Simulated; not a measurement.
Tl$_{2}$Zn

```
CELL_PARAMETERS angstrom
0.00000 0.00000 -4.93336
-4.97472 0.00000 0.00000
0.00000 6.93709 0.00000
ATOMIC_POSITIONS crystal
Zn 0.00000 0.00000 0.00000
Zn 0.50000 0.50000 0.50000
Tl 0.00000 0.49998 0.24979
Tl 0.00000 0.50002 0.75021
Tl 0.50000 0.00002 0.74979
Tl 0.50000 0.99998 0.25021
```

Space group Immm; a cell that goes back to a database of computed crystals (as listed there, or changed since), not necessarily the ambient phase; a generated structure, not necessarily the stable one.

Computed with DFT PBE, scalar-relativistic, plane waves, PAW.

Question: What can the converged valence pseudo-density and electron localisation function tell about the bonding?

Answer: Tl–Zn (3.03 Å): ρ at the midpoint is about 0.18 e/Å³; the ELF is about 0.25 at the midpoint (no localised pair shows between them).

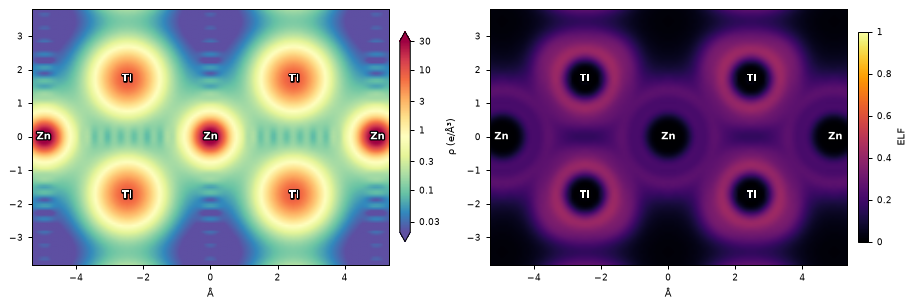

Computed valence pseudo-density and electron localisation function on the (100) plane of the conventional cell, in this order. 

The density is the valence pseudo-density of a PAW calculation; it isn't the true density close to the nuclei.

Cost: the PBE cell relaxation behind this (6 atoms in its input) took 5.4 min of wall time on one thread of Intel Xeon 6975P-C (Granite Rapids), with a peak memory of 0.78 GiB. The host was shared, so the time is rough. The program was a development build.
